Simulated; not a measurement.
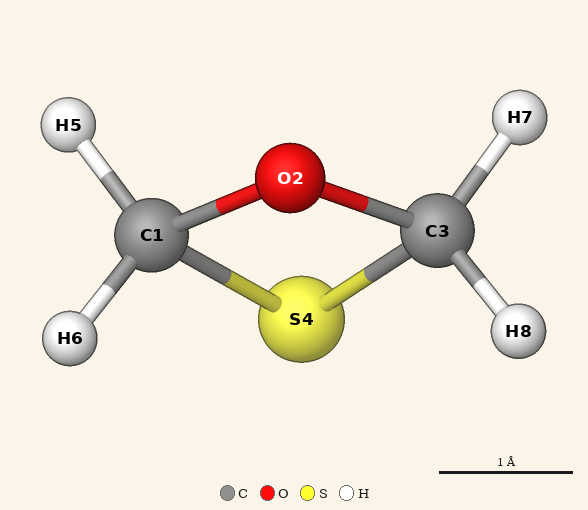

The view is orthographic, and the bar gives the scale. The geometry was computed by an optimisation with PBE0-D4/def2-TZVP.

Give an XYZ file in the frame of the picture: x to the right, y up, z towards the viewer, origin at the mean of the atomic positions.

```xyz
8
C2H4OS
C   -1.08  -0.01  -0.01
O   -0.03   0.42   0.84
C    1.08   0.03   0.06
S    0.05  -0.64  -1.30
H   -1.70   0.82  -0.35
H   -1.69  -0.78   0.45
H    1.69   0.88  -0.24
H    1.69  -0.73   0.56
```

Cost: the PBE0-D4/def2-TZVP relaxation behind this (8 atoms in its input) needed 11 s of wall time on 2 threads of Intel Xeon Platinum 8581C. The host was shared, so the time is rough. The program was a development build.
